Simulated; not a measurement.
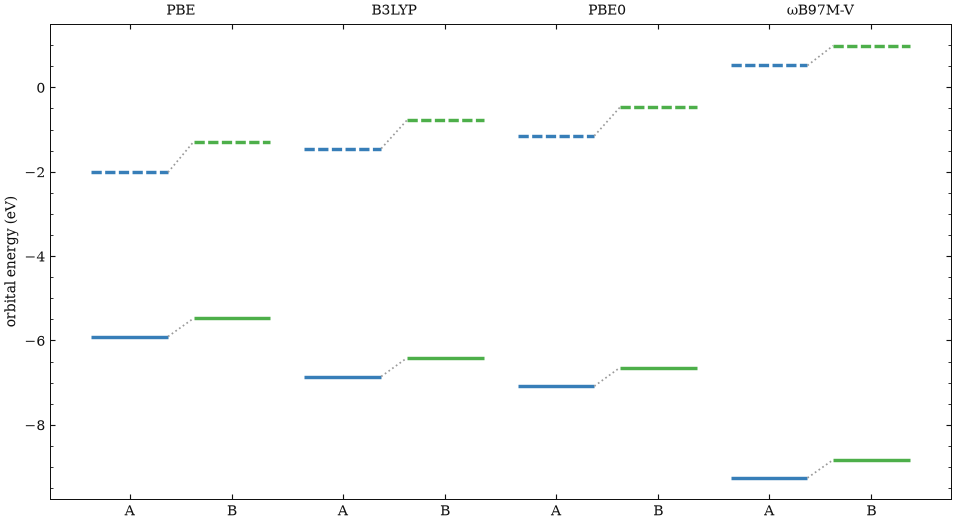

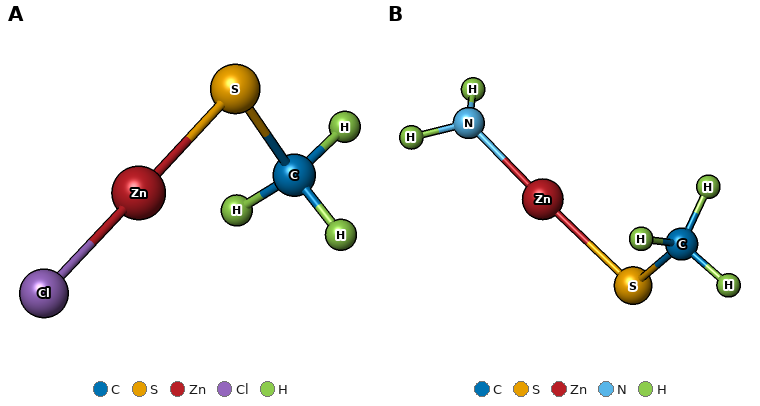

One change: A, CH₃ClSZn (SMILES C[S][Zn][Cl]), becomes B, CH₅NSZn (SMILES C[S][Zn][NH2]). Cl on Zn is replaced by NH₂. HOMO (solid) and LUMO (dashed) computed in def2-TZVPP at PBE0-D4/def2-TZVP geometries, both minima by their frequencies, gas phase. Empty levels above zero depend strongly on the basis.

Q: What does the change do to HOMO and LUMO?

A: PBE: the HOMO rises by 0.43 eV, the LUMO rises by 0.73 eV, and the separation goes from 3.89 to 4.19 eV. B3LYP: the HOMO rises by 0.44 eV, the LUMO rises by 0.67 eV, and the separation goes from 5.40 to 5.64 eV. PBE0: the HOMO rises by 0.44 eV, the LUMO rises by 0.68 eV, and the separation goes from 5.94 to 6.17 eV. ωB97M-V: the HOMO rises by 0.43 eV, the LUMO rises by 0.47 eV, and the separation goes from 9.78 to 9.82 eV.

Q: Do the functionals agree on the effect?

A: They agree on the direction for both levels; the HOMO shift lies between 0.43 and 0.44 eV and the LUMO shift between 0.47 and 0.73 eV, while the separations themselves differ by up to 5.9 eV between functionals.

Known limits of this run: one conformer of each flexible molecule.
